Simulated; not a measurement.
# States layer by layer in Si/Rh(111)

The density of states of Si/Rh(111), projected onto the atoms of each layer (PBE, 6 × 6 k-points in the plane). Symbols along the top name the layers, the dashed line is the Fermi level. The brightest or darkest 1 % of values share one colour.

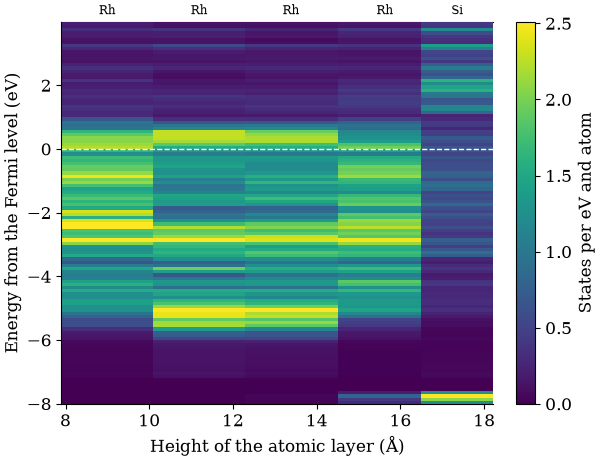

Within 1 eV of the Fermi level the Rh layer at 9.0 Å has the most states, 1.69 per eV and atom, and the Si layer at 17.4 Å (one atom a cell, where full layers have four) the fewest, 0.56. There is one Si atom to 25.0 Å² of surface. Si sits on the upper face alone, in fcc hollows; whether it would rather sit elsewhere isn't told here. The lower face is bare.

Unless a measurement is named, the values are calculated.

Measured cost: 2.1 min on 4 threads of Arm Neoverse V1, shared host (relaxation of atoms and DOS, PBE, SiRh16, 17 atoms, k-mesh 6×6×1, cutoff 420 eV).
